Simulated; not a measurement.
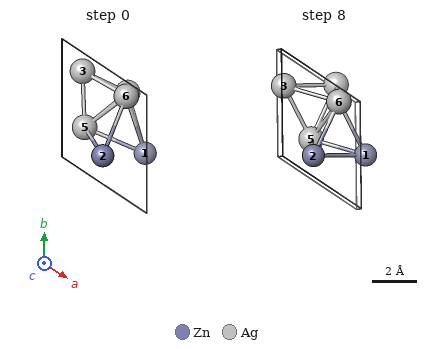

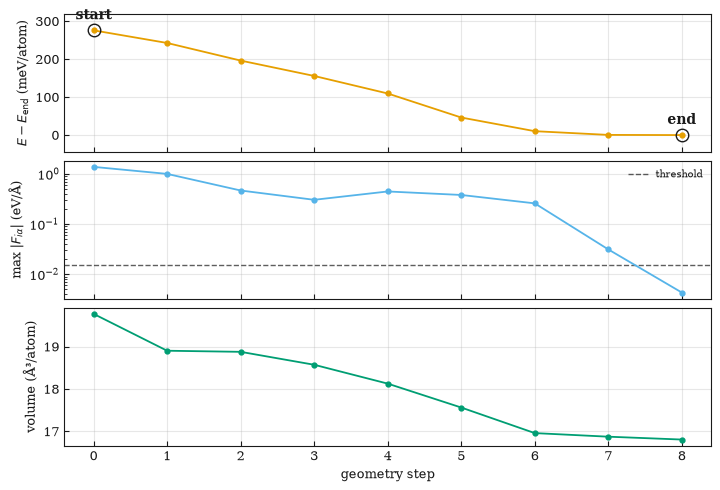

First and last geometry of a relaxation of a crystal of ZnAg₂ (built on the cubic Laves (C15)_227 type) (coarse preliminary run), with the history of the run. Style: ball-and-stick. Shown: the cell of the calculation, reduced to other axes, along the c axis. Lengths and directions refer to the drawn axes.

The calculation used DFT PBE, scalar-relativistic, plane waves, PAW.

Input
```yaml
crystal:
  lattice:
    - [-0.0156306332, 3.778272168, 3.8620445175]
    - [3.9033003675, -0.0861323019, 3.9325461862]
    - [3.8993345829, 3.8448080521, -0.0821665173]
  atoms:
    - { symbol: Zn, position: [0.4898858918, 0.490264904, 0.5003586651] }
    - { symbol: Zn, position: [0.7266299454, 0.753346375, 0.7605786811] }
    - { symbol: Ag, position: [0.1125544465, 0.1294030048, 0.1591333585] }
    - { symbol: Ag, position: [0.6303149723, 0.1424748638, 0.0857277187] }
    - { symbol: Ag, position: [0.1329152806, 0.1342186896, 0.6212045266] }
    - { symbol: Ag, position: [0.1576994635, 0.6002921628, 0.12299705] }
basis:
  ecutwfc: 420
kpoints:
  mp_grid: { grid: [6, 6, 6] }
hamiltonian:
  xc: pbe
scf:
  occupations: { method: gaussian, width: 0.1 }
output:
  forces: true
  stress: true
  eigenvalues: true
relax:
  adjacent_minimum: "off"
  f_tol: 0.015
  max_steps: 120
  cell: { stress_tol: 0.15 }
```

Run as
```bash
dft run input.yaml --threads 1 --pin off --max-ram 2560MiB --backend cpu --events-out ev --progress --plain --runs-dir out
```

> Did the run converge, and what did it change?

The run was cut off at its time limit before the program reported convergence, but its last step already meets the force threshold: the largest component is 0.0043 eV/Å against 0.015 eV/Å. The pressure is within 0.11 GPa of its target. Ag5 moves most relative to the cell: 0.81 Å along +a. Largest moves by element: Ag 0.81 Å, Zn 0.63 Å. The volume changes by −15.0 %, with a 5.403 → 5.026 Å (−7.0 %), b 5.477 → 4.968 Å (−9.3 %), c 5.504 → 5.469 Å (−0.6 %), α 90.8° → 90.1°, β 118.9° → 117.6°, γ 118.6° → 119.4°. Near-neighbour distances that change, for instance: Ag3–Ag5 4.641 → 2.887 Å, Ag4–Ag5 4.524 → 2.845 Å, Ag3–Ag4 4.480 → 2.856 Å, Zn2–Ag3 3.274 → 4.112 Å. New near contacts form: Ag3–Ag4 (4.48 → 2.86 Å), Ag3–Ag5 (4.64 → 2.89 Å), Ag4–Ag5 (4.52 → 2.84 Å). Bond angles that change, for instance: Ag3–Zn1–Ag5 97.4° → 61.1°, Ag4–Zn1–Ag5 94.9° → 59.8°, Ag3–Zn1–Ag4 92.4° → 60.1°. The space group stays P1 (No. 1). The energy falls by 276 meV per atom in 8 geometry steps. The largest force component goes from 1.4 to 0.0043 eV/Å. Pressure: −0.04 GPa at the start and 0.11 GPa at the end. The run took 15 min on 1 thread of Arm Neoverse V2 (shared host), peak memory 0.76 GiB.
